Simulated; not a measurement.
## The stack of 1T-CdI2 under bismuthene, shifted by two thirds of the diagonal between two gates

How do the bands of the stack of 1T-CdI2 under bismuthene, shifted by two thirds of the diagonal follow a displacement field between two gates?

Program: an electronic-structure code. Level of theory: plane-wave DFT, PBE-D3(BJ), built-in PAW. Results are calculated unless marked as measured.

## (1) The structure

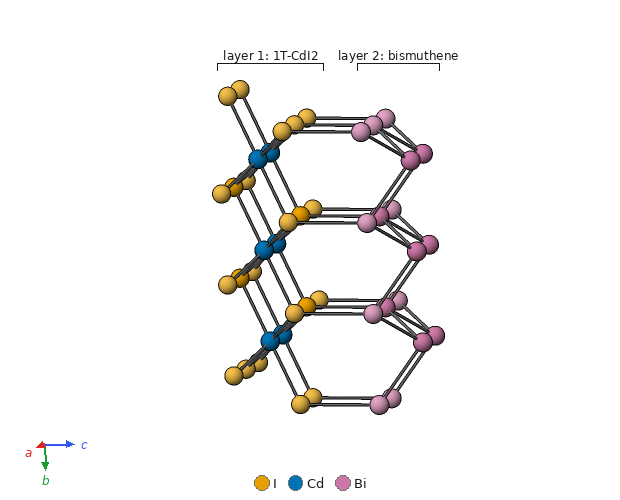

Start, viewed from the side, with the c axis across the page; iodine orange, cadmium blue, bismuth pink. 1×2×1 cells are drawn. Some periodic images of atoms are drawn too.

The cell holds 5 atoms: 2 I, 1 Cd and 2 Bi. Cell: a = 4.335 Å, b = 4.335 Å, c = 45.613 Å, α = 90.0°, β = 90.0°, γ = 120.0°. Regions: layer 1: 1T-CdI2, 3 atoms (2 I and 1 Cd); layer 2: bismuthene, 2 atoms (2 Bi). Vacuum lies along c.

## (2) Relaxing the slab

The starting cell is a guess, so the in-plane lattice and the atoms are relaxed first, with the slab cut off from its images along the normal.

The input, input.yaml:

```yaml
crystal:
  lattice:
    - [4.335, 0.0, 0.0]
    - [-2.1675, 3.7542201254, 0.0]
    - [0.0, 0.0, 45.6129326565]
  atoms:
    - { symbol: I, position: [0.6666666667, 0.3333333333, 0.41983707] }
    - { symbol: Cd, position: [0.0, 0.0, 0.4463967814] }
    - { symbol: I, position: [0.3333333333, 0.6666666667, 0.4729564928] }
    - { symbol: Bi, position: [0.3333333333, 0.6666666667, 0.5420158542] }
    - { symbol: Bi, position: [0.0, 0.0, 0.58016293] }
  periodic: [true, true, false]
kpoints:
  mp_grid: { grid: [12, 12, 1] }
hamiltonian:
  xc: pbe
  dispersion: d3bj
scf:
  occupations: { method: fermi_dirac, width: 0.05 }
  convergence: { dr2_threshold: 1.0e-09 }
relax:
  f_tol: 0.004
  max_steps: 90
  cell: {}
output:
  write_potential: true
  write_density: true
  volumetric_format: npy
```

Command:

```
$ dft run input.yaml --threads 4 --pin off --max-ram 12288MiB --backend cpu --events-out ev --progress --plain --runs-dir out
```

Numbers of over 12 decimals in the logs are rounded to 6 here.

The program printed:

```text
Warning: relax.cell: scf.convergence.dr2_threshold = 1e-9 eV is looser than the 1.66812551401e-10 eV advised for a relaxation that steers and ends on the stress (1e-10 eV for each atom of the cell: 5, times the square of relax.cell.stress_2d_tol = 0.05 N/m over 17.3 Å (the atoms' height at the walk's start and 5 Å past either face), 2.888e-2 GPa, over a crystal's default 0.05). What an SCF threshold leaves in a stress goes as its square root, and in the free energy as the threshold itself, and one threshold admits the most on a small cell: [figures from the program's tests cut] Set scf.convergence.dr2_threshold to 1.66812551401e-10 eV or tighter. [rest of the remark cut]
Engine: dft, aarch64-unknown-linux-gnu
Pseudopotentials: kind: paw
Pseudopotential: I, paw, valence charge 17, recommended cutoff 420 eV (normal), I.paw
Pseudopotential: Cd, paw, valence charge 20, recommended cutoff 420 eV (normal), Cd.paw
Pseudopotential: Bi, paw, valence charge 15, recommended cutoff 420 eV (normal), Bi.paw
Functional definition: PBE
  parameter kappa = 0.804
  parameter beta = 0.066725
  exchange = pbe_x(kappa = kappa, mu = beta*pi^2/3)
  correlation = pbe_c(beta = beta)
Crystal: 5 atoms, lattice volume = 742.330 Å³
Basis set: ecut = 420 eV, 14595 PW (Γ), exchange–correlation on 60×60×640 points (8 copies of the dense FFT grid, shifted against one another)
Bands: 51, of which v1, the nominal top of the filled ones, is band 42 counted from 1 (41 counted from 0)
Symmetry: 6 space group operations
Space group: P3m1 (ITA 156), of the structure as read, at distance tolerance 9.1e-5 Å
k-points: 19 of 144 (time reversal used)
Non-local potential: I, projectors of the file, l = 0: 2, l = 1: 2, l = 2: 2, l = 3: 2
Non-local potential: Cd, projectors of the file, l = 0: 3, l = 1: 2, l = 2: 2, l = 3: 1
Non-local potential: Bi, projectors of the file, l = 0: 2, l = 1: 2, l = 2: 2, l = 3: 2
PAW form: soft (Blöchl's): semilocal exchange-correlation on the pseudo side does not see the compensation charge
PAW one-centre angular grid: I, 590 points (default); XC on 64 Gauss nodes
PAW one-centre angular grid: Cd, 590 points (default); XC on 64 Gauss nodes
PAW one-centre angular grid: Bi, 590 points (default); XC on 64 Gauss nodes
Initial density: superposition of atomic densities (neutral atoms: chi_scale 0, normalization atom), corrected by the library's trained network
Initial wavefunctions: pseudopotential atomic-orbital guess
Functional: x = pbe(κ = 0.804, μ = 0.219515), c = pbe(β = 0.066725)
SCF iter   1: F=—  HF=-48074.499461 eV  |F-HF|=—  |Δ(HF+E_count)|=         —  Δρ=1.33e-3  dr2=2.61e-1  ethr=1.77e-3  ⟨swp⟩=20.5  Hψ=6961  notcnv=0  defer=14
preconditioner: auto → Resta (q_TF=auto, 1.897 Å⁻¹)  ε∞=1.6  [insulator: Δε(μ)=0.640 eV  Ē_g=10.562 eV  σ=0.050 eV  W_gap=0.99  n_scr=104 (ndim 8)  ℏωp=8.2 eV  f_vac=0.754  D(μ)=0.00/eV (n_scr^D=0)  ε∞_Penn≈1.6  vacuum switching on, ρ_ref=8.1e-3 e/Å³]
SCF iter   2: F=—  HF=-48074.579767 eV  |F-HF|=—  |Δ(HF+E_count)|=   8.03e-2  Δρ=3.08e-3  dr2=3.46e0  ethr=3.11e-4  ⟨swp⟩=7.6  Hψ=2267  notcnv=0  defer=50  recentre
preconditioner: auto → LDOS  [metal: Δε(μ)=0.078 eV  Ē_g=10.716 eV  σ=0.050 eV  W_gap=0.37  n_scr=104 (ndim 8)  ℏωp=8.2 eV  f_vac=0.754  D(μ)=2.81/eV (n_scr^D=12)  β→1.0]
SCF iter   3: F=—  HF=-48074.470398 eV  |F-HF|=—  |Δ(HF+E_count)|=   1.09e-1  Δρ=1.02e-3  dr2=1.48e-1  ethr=3.11e-4  ⟨swp⟩=6.5  Hψ=1713  notcnv=0  defer=59
SCF iter   4: F=—  HF=-48074.453509 eV  |F-HF|=—  |Δ(HF+E_count)|=   1.69e-2  Δρ=8.52e-4  dr2=5.21e-2  ethr=1.77e-4  ⟨swp⟩=4.2  Hψ=1330  notcnv=0  defer=52
SCF iter   5: F=—  HF=-48074.443856 eV  |F-HF|=—  |Δ(HF+E_count)|=   9.65e-3  Δρ=4.08e-4  dr2=3.13e-3  ethr=6.20e-5  ⟨swp⟩=5.2  Hψ=1666  notcnv=0  defer=52
SCF iter   6: F=—  HF=-48074.443631 eV  |F-HF|=—  |Δ(HF+E_count)|=   2.25e-4  Δρ=2.19e-4  dr2=4.07e-4  ethr=3.73e-6  ⟨swp⟩=2.9  Hψ=1768  notcnv=0  defer=49
SCF iter   7: F=—  HF=-48074.443841 eV  |F-HF|=—  |Δ(HF+E_count)|=   2.10e-4  Δρ=1.57e-4  dr2=9.28e-4  ethr=4.84e-7  ⟨swp⟩=3.0  Hψ=2023  notcnv=0  defer=49
SCF iter   8: F=—  HF=-48074.443690 eV  |F-HF|=—  |Δ(HF+E_count)|=   1.51e-4  Δρ=4.41e-5  dr2=1.87e-4  ethr=4.84e-7  ⟨swp⟩=3.3  Hψ=1716  notcnv=0  defer=49
SCF iter   9: F=—  HF=-48074.443668 eV  |F-HF|=—  |Δ(HF+E_count)|=   2.22e-5  Δρ=1.25e-5  dr2=2.70e-5  ethr=2.22e-7  ⟨swp⟩=2.0  Hψ=1122  notcnv=0  defer=49
SCF iter  10: F=—  HF=-48074.443689 eV  |F-HF|=—  |Δ(HF+E_count)|=   2.08e-5  Δρ=4.23e-6  dr2=5.99e-7  ethr=3.22e-8  ⟨swp⟩=2.7  Hψ=1375  notcnv=0  defer=49
SCF iter  11: F=—  HF=-48074.443882 eV  |F-HF|=—  |Δ(HF+E_count)|=   1.93e-4  Δρ=2.02e-6  dr2=3.31e-7  ethr=7.14e-10  ⟨swp⟩=3.4  Hψ=1784  notcnv=0  defer=49
SCF iter  12: F=—  HF=-48074.443882 eV  |F-HF|=—  |Δ(HF+E_count)|=   2.28e-9  Δρ=6.06e-7  dr2=1.32e-8  ethr=3.95e-10  ⟨swp⟩=2.4  Hψ=1212  notcnv=0  defer=49
SCF iter  13: F=—  HF=-48074.443882 eV  |F-HF|=—  |Δ(HF+E_count)|=   4.25e-9  Δρ=4.28e-7  dr2=5.54e-9  ethr=1.57e-11  ⟨swp⟩=3.6  Hψ=1998  notcnv=0  defer=50
SCF iter  14: F=-48074.443882 eV  HF=-48074.443882 eV  |F-HF|=1.89e-10  |Δ(HF+E_count)|=  2.26e-10  Δρ=1.81e-7  dr2=6.07e-10  ethr=1.19e-12  ⟨swp⟩=11.4  Hψ=7496  notcnv=0
SCF 1 converged in 14 iterations: F = -48074.443882 eV  dr2 = 6.07e-10
  greatest PAW one-centre occupation: 1.000 electrons in one spin orbital (limit 2), on the Cd atom at site 1 (counted from 0), in its partial waves of l = 0
relax step   1: F+E_penalty+E_count = -48074.44388172 eV  Δ(F+E_penalty+E_count) = +0.000e0 eV  max|allowed force component| = 3.080e0 eV/Å  Δτ_max = 0.0000 Å  P = +7.480 N/m  Ω = 742.330 Å³  fix = [c, alpha, beta]  reactions: c +0.000 N/m  (14 SCF iters, accepted)
Crystal: 5 atoms, lattice volume = 750.632 Å³
Basis set: ecut = 420 eV, 14799 PW (Γ), exchange–correlation on 60×60×640 points (8 copies of the dense FFT grid, shifted against one another)
Initial density: handed on by an earlier stage of this run
Initial wavefunctions: those handed on with the density
iter 1 solved again at ethr=9.96e-5 eV; its pass at ethr=3.10e-3 eV (dr2=8.36e-2 eV) is discarded
SCF iter   1: F=—  HF=-48075.232877 eV  |F-HF|=—  |Δ(HF+E_count)|=         —  Δρ=1.71e-3  dr2=8.77e-2  ethr=9.96e-5  ⟨swp⟩=5.6  Hψ=6711  notcnv=0
preconditioner: auto → LDOS  [insulator: Δε(μ)=0.169 eV  Ē_g=10.547 eV  σ=0.050 eV  W_gap=0.65  n_scr=104 (ndim 8)  ℏωp=8.1 eV  f_vac=0.750  D(μ)=0.74/eV (n_scr^D=6)  ε∞_Penn≈1.6  β→1.0]
SCF iter   2: F=—  HF=-48075.228089 eV  |F-HF|=—  |Δ(HF+E_count)|=   4.79e-3  Δρ=7.84e-4  dr2=2.24e-2  ethr=9.96e-5  ⟨swp⟩=4.9  Hψ=2135  notcnv=0  defer=23
[...]
relax step   4: F+E_penalty+E_count = -48075.99910696 eV  Δ(F+E_penalty+E_count) = -2.922e-1 eV  max|allowed force component| = 4.532e-1 eV/Å  Δτ_max = 0.1948 Å  P = -0.039 N/m  Ω = 753.596 Å³  energy of the carried Pulay correction = -5.072e-4 eV  fix = [c, alpha, beta]  reactions: c -0.000 N/m  (11 SCF iters, accepted)
relax step   5: F+E_penalty+E_count = -48076.17108430 eV  Δ(F+E_penalty+E_count) = -1.720e-1 eV  max|allowed force component| = 2.880e-1 eV/Å  Δτ_max = 0.1949 Å  P = -0.747 N/m  Ω = 743.470 Å³  energy of the carried Pulay correction = -5.169e-5 eV  fix = [c, alpha, beta]  reactions: c -0.000 N/m  (10 SCF iters, accepted)
relax step   6: F+E_penalty+E_count = -48076.25783094 eV  Δ(F+E_penalty+E_count) = -8.675e-2 eV  max|allowed force component| = 1.398e-1 eV/Å  Δτ_max = 0.2000 Å  P = -0.453 N/m  Ω = 725.279 Å³  energy of the carried Pulay correction = +7.824e-4 eV  fix = [c, alpha, beta]  reactions: c -0.000 N/m  (10 SCF iters, accepted)
relax step   7: F+E_penalty+E_count = -48076.27645402 eV  Δ(F+E_penalty+E_count) = -1.862e-2 eV  max|allowed force component| = 2.963e-2 eV/Å  Δτ_max = 0.1693 Å  P = -0.052 N/m  Ω = 716.354 Å³  energy of the carried Pulay correction = +1.199e-3 eV  fix = [c, alpha, beta]  reactions: c -0.000 N/m  (10 SCF iters, accepted)
relax step   8: F+E_penalty+E_count = -48076.27669109 eV  Δ(F+E_penalty+E_count) = -2.371e-4 eV  max|allowed force component| = 2.096e-2 eV/Å  Δτ_max = 0.0138 Å  P = -0.080 N/m  Ω = 715.097 Å³  energy of the carried Pulay correction = +1.258e-3 eV  fix = [c, alpha, beta]  reactions: c -0.000 N/m  (8 SCF iters, accepted)
relax step   9: F+E_penalty+E_count = -48076.27684077 eV  Δ(F+E_penalty+E_count) = -1.497e-4 eV  max|allowed force component| = 9.193e-3 eV/Å  Δτ_max = 0.0070 Å  P = +0.005 N/m  Ω = 714.050 Å³  energy of the carried Pulay correction = +1.308e-3 eV  fix = [c, alpha, beta]  reactions: c +0.000 N/m  (8 SCF iters, accepted)
relax step  10: F+E_penalty+E_count = -48076.27684398 eV  Δ(F+E_penalty+E_count) = -3.215e-6 eV  max|allowed force component| = 3.574e-4 eV/Å  Δτ_max = 0.0009 Å  P = +0.001 N/m  Ω = 714.145 Å³  energy of the carried Pulay correction = +1.303e-3 eV  fix = [c, alpha, beta]  reactions: c +0.000 N/m  (7 SCF iters, accepted)
Initial wavefunctions: pseudopotential atomic-orbital guess (no wavefunctions were taken with the density)
iter 1 solved again at ethr=1.11e-7 eV; its pass at ethr=3.10e-3 eV (dr2=9.31e-5 eV) is discarded
SCF iter   1: F=—  HF=-48076.275842 eV  |F-HF|=—  |Δ(HF+E_count)|=         —  Δρ=2.89e-5  dr2=1.05e-6  ethr=1.11e-7  ⟨swp⟩=7.6  Hψ=10807  notcnv=0  defer=1
preconditioner: auto → LDOS  [insulator: Δε(μ)=0.148 eV  Ē_g=10.124 eV  σ=0.050 eV  W_gap=0.61  n_scr=104 (ndim 8)  ℏωp=8.3 eV  f_vac=0.716  D(μ)=0.27/eV (n_scr^D=2)  ε∞_Penn≈1.7  β→1.0]
SCF iter   2: F=—  HF=-48076.275588 eV  |F-HF|=—  |Δ(HF+E_count)|=   2.54e-4  Δρ=1.33e-5  dr2=7.90e-7  ethr=1.25e-9  ⟨swp⟩=3.5  Hψ=2290  notcnv=0
SCF iter   3: F=—  HF=-48076.275588 eV  |F-HF|=—  |Δ(HF+E_count)|=   2.61e-7  Δρ=5.88e-6  dr2=2.04e-7  ethr=9.40e-10  ⟨swp⟩=2.6  Hψ=1855  notcnv=0
SCF iter   4: F=—  HF=-48076.275588 eV  |F-HF|=—  |Δ(HF+E_count)|=   6.31e-8  Δρ=1.37e-6  dr2=3.02e-8  ethr=2.43e-10  ⟨swp⟩=3.0  Hψ=2039  notcnv=0
SCF iter   5: F=—  HF=-48076.275588 eV  |F-HF|=—  |Δ(HF+E_count)|=   4.02e-9  Δρ=4.86e-7  dr2=1.57e-8  ethr=3.60e-11  ⟨swp⟩=2.8  Hψ=1863  notcnv=0
SCF iter   6: F=—  HF=-48076.275588 eV  |F-HF|=—  |Δ(HF+E_count)|=   1.18e-9  Δρ=2.22e-7  dr2=1.59e-9  ethr=1.87e-11  ⟨swp⟩=2.0  Hψ=1238  notcnv=0
SCF iter   7: F=-48076.275588 eV  HF=-48076.275588 eV  |F-HF|=1.89e-10  |Δ(HF+E_count)|=  1.09e-10  Δρ=7.74e-8  dr2=1.79e-10  ethr=1.19e-12  ⟨swp⟩=22.5  Hψ=7245  notcnv=0
SCF 11 converged in 7 iterations: F = -48076.275588 eV  dr2 = 1.79e-10
relax step  11: F+E_penalty+E_count = -48076.27558785 eV  Δ(F+E_penalty+E_count) = +1.256e-3 eV  max|allowed force component| = 4.064e-4 eV/Å  Δτ_max = 0.0000 Å  P = -0.000 N/m  Ω = 714.145 Å³  fix = [c, alpha, beta]  reactions: c -0.000 N/m  stress off target by 2.45e-4 N/m on what of the cell is left free  SCF on the basis re-selected at this cell (its energy is not comparable with the rows above)  (7 SCF iters)
basis re-selected at this cell: Δ(F+E_penalty+E_count) = +1.256e-3 eV, ΔP = -0.001 N/m vs the last step (what re-selecting the basis moved, of the pressure what is left beyond the Pulay correction that the steps carried, after the strain that the cell walked since its last selection, with what the two solves' SCF thresholds leave and, on support functions, any second-order correction that the steps lacked; it is no m [...]
WARN: The output density's exchange-correlation potential varies sharply where the density is thin. Do not read a vacuum level from v_tot or v_xc, or from such a field of the output density. On a cell that repeats whose density bears no net charge and no dipole along the vacuum's axis use v_es (v_loc + v_h of the components); under efield.dipole_correction with no amplitude use v_es + v_field, which holds any externa [...]
SCF converged after 7 iterations
Free energy (F): -48076.275588 eV
Harris-Foulkes:  -48076.275588 eV  (|F-HF|=1.89e-10)
Internal energy: -48076.273052 eV  (E = F + TS)
E sigma→0 (E₀):  -48076.274320 eV
Entropy (-TS):   -0.002536 eV (-0.507 meV/atom)
Fermi energy:    -3.937258 eV
--- Per-component energies (eV) ---
  E_band       = -2553.792437
  E_kinetic    = 1486.581134
  E_local      = -317616.953048  (includes V_loc(G=0)·N_el)
  E_nonlocal   = 971.016040
  E_hartree    = 157658.364803
  E_xc         = -733.473429
  E_vxc        = -764.622252  (∫ρ·V_xc dr)
  E_paw        = -35042.989607  (= ΣΔE_a)
  E_vpaw       = -1946.546803  (= ΣTr[D̂ρ^β])
  E_aug_tail   = -0.000856  (compensation charges beyond the density's cutoff)
  E_ewald      = 145202.569941
  E_disp       = -1.388029  (pairwise vdW)
  E_smearing   = -0.002536  (= −TS)
  E_closure    = -0.000000  (closes the sum)
  Σ components = -48076.275588   (vs F -48076.275588, Δ=0.00e0)
--- Forces (eV/Å), atoms counted from 1 ---
  atom   1  I      0.00000000     0.00000000     0.00009064
  atom   2  Cd     0.00000000     0.00000000    -0.00034199
  atom   3  I      0.00000000     0.00000000     0.00040673
  atom   4  Bi     0.00000000     0.00000000    -0.00037721
  atom   5  Bi    -0.00000000    -0.00000000     0.00022358
  max |Σ_I F_I| component: 1.75e-6 eV/Å
--- 2D stress c σ (N/m, compression-positive) ---
       -0.000245      -0.000000      -0.000000
       -0.000000      -0.000245      -0.000000
       -0.000000      -0.000000      -0.000000
  P = ½ c Tr σ = -0.0002 N/m
--- Band table (eV; the first three rows and the last of 19) ---
  k-point 0: bands = [... 38 lower, -6.2827, -5.0435, -3.9922, -3.9922, -3.5905, -2.9924, -1.7198, -1.4673, ... 5 higher]
  k-point 1: bands = [... 38 lower, -6.2797, -5.0125, -4.8135, -4.1563, -3.1964, -2.5382, -1.7559, -1.4270, ... 5 higher]
  k-point 2: bands = [... 38 lower, -6.3065, -5.8063, -4.9509, -4.5237, -2.9689, -2.7210, -1.4807, -1.0951, ... 5 higher]
  k-point 18: bands = [... 38 lower, -7.0728, -6.8949, -6.2442, -6.0890, -3.2312, -2.9567, -1.1898, -1.1616, ... 5 higher]
  the weakly bound empty levels are not read free of the cell's end (no_gap_told)
--- Relaxed structure (10 steps of the walk, 10 accepted, 1 SCFs on fresh bases) ---
  F+E_penalty+E_count = -48076.27558785 eV   max|allowed force component| = 4.064e-4 eV/Å   (the final SCF, on the basis selected at the relaxed cell)
  cell:  # Å, volume = 714.1451 Å³
    - [4.251908, 0, 0]
    - [-2.125954, 3.682261, 0]
    - [0, 0, 45.6129326565]
  atoms:
    - { symbol: I, position: [0.666667, 0.333333, 0.396385] }
    - { symbol: Cd, position: [-1.9496220240911235e-17, -2.3684757860264052e-17, 0.434344] }
    - { symbol: I, position: [0.333333, 0.666667, 0.472578] }
    - { symbol: Bi, position: [0.333333, 0.666667, 0.559727] }
    - { symbol: Bi, position: [-7.7271349396091e-18, -2.3684757860264052e-17, 0.598334] }
```

Run time: 4 min. Hardware: 4 threads of Arm Neoverse V1, shared host; peak memory 1.5 GiB.

The steps of the relaxation:

```tsv
step	energy less that of the first step (eV)	largest force component (eV/Å)	volume (Å³)
1	0.0000	3.0798	742.33
2	-0.7800	1.8084	750.63
3	-1.2631	1.0397	755.08
4	-1.5552	0.4532	753.60
5	-1.7272	0.2880	743.47
6	-1.8139	0.1398	725.28
7	-1.8326	0.0296	716.35
8	-1.8328	0.0210	715.10
9	-1.8330	0.0092	714.05
10	-1.8330	0.0004	714.15
11*	-1.8317	0.0004	714.15
```

Relaxation steps marked * repeat the geometry before them on a plane-wave basis chosen anew for their cell, so energy and pressure can jump there.

Forces are held to the 6 operations that the run works with; a distortion that breaks them can't arise in this run.

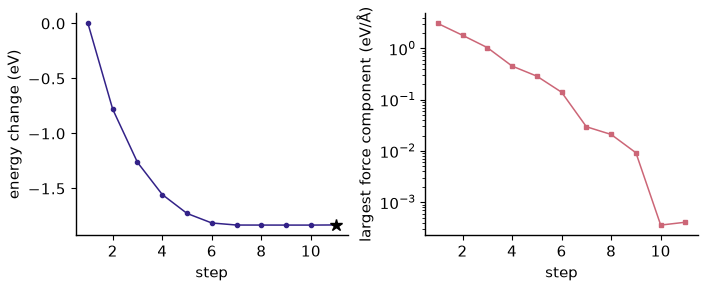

Energy and largest force along the relaxation. Stars mark steps on a basis chosen anew.

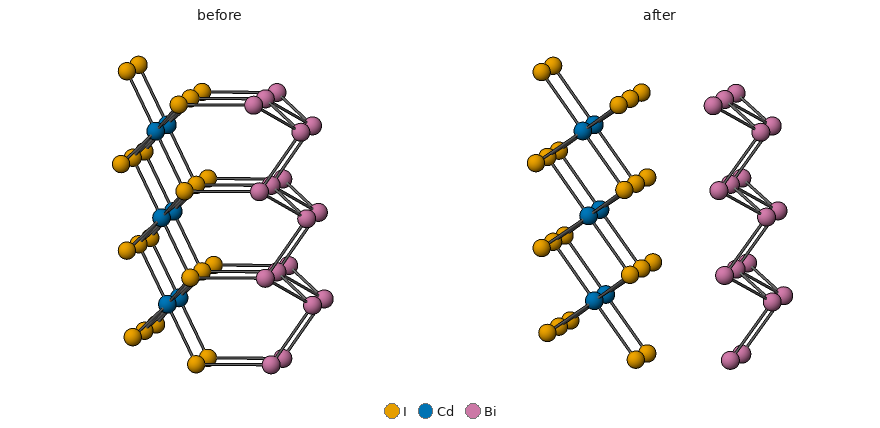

Before and after, at one scale.

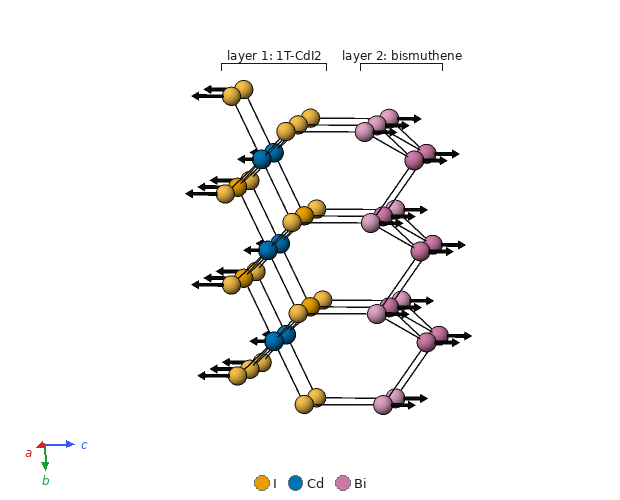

Displacements in the relaxation, exaggerated, measured against the changing cell; the longest in the cell stands for 1.07 Å. 1×2×1 cells are drawn. Some periodic images of atoms are drawn too.

```tsv
cell as run	before	after	change
a (Å)	4.335	4.252	-1.9 %
b (Å)	4.335	4.252	-1.9 %
```

The atoms that moved most (Å, along periodic axes as changes of fractional coordinates times the final cell, across vacuum about the mean position):

```tsv
atom	dx	dy	dz	length
I1	0.000	0.000	-1.070	1.070
Bi5	0.000	0.000	0.829	0.829
Bi4	0.000	0.000	0.808	0.808
Cd2	0.000	0.000	-0.550	0.550
I3	0.000	0.000	-0.017	0.017
```

Final coordinates:

```xyz
5
Lattice="4.2519 0.0000 0.0000 -2.1260 3.6823 0.0000 0.0000 0.0000 45.6129" Properties=species:S:1:pos:R:3
I     2.1260    1.2274   18.0803
Cd    0.0000    0.0000   19.8117
I     0.0000    2.4548   21.5557
Bi    0.0000    2.4548   25.5308
Bi    0.0000    0.0000   27.2918
```

Numbers from this step:

```
energy at zero smearing : -48076.2743 eV
```

The lattice constant a goes from 4.335 to 4.252 Å.

[end of part 1 of 3]

[Logs are printed without paths, hosts, clocks, repeated set-up lines and the standing remarks that a program may print on its own settings, such as how far it seeks lower states.]

[Hosts, paths, dates, database ids (printed as entryN), source tags and the programs' standing remarks are cut or masked in the printed files.]

[Maps of the electrostatic potential energy from the program leave out the sawtooth potential of an applied field or a dipole correction, so their vacuum need not be flat; planar profiles and work functions include it.]
